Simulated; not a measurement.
# Counting the atoms in a cell of CuF

CuF in the cubic space group Pm3̄m; a = 2.738 Å. This is the relaxed structure, by r²SCAN.

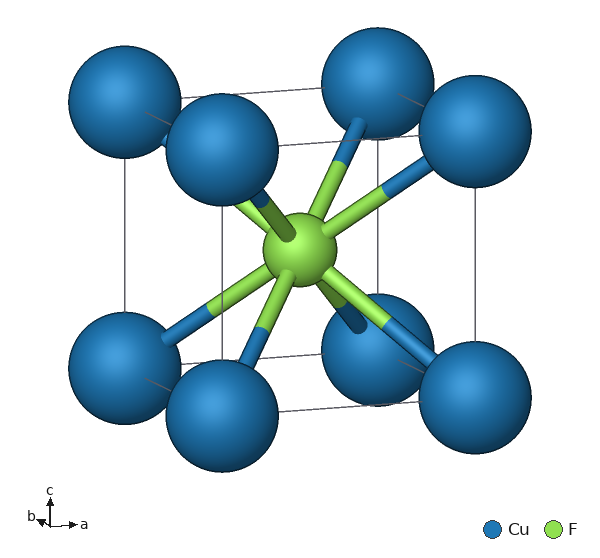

The picture shows more atoms than one cell owns: a corner is shared by eight cells, an edge by four and a face by two. That gives:

| element | place | drawn | share of each | atoms |
| --- | --- | --- | --- | --- |
| Cu | at a corner | 8 | 1/8 | 1 |
| F | inside | 1 | 1 | 1 |

So the cell holds 1 Cu and 1 F, which is one formula unit of CuF.

Its volume is 20.54 Å³ and the atoms in it weigh 82.54 u, so the density is 82.54 × 1.6605 / 20.54 = 6.67 g/cm³.

This arrangement was built for the calculation; it isn't taken from a measured crystal.

Measured cost: 6.8 s on 4 threads of Arm Neoverse V1, shared host (cell relaxation, r2SCAN, CuF, 2 atoms, k-mesh 16×16×16, cutoff 500 eV).
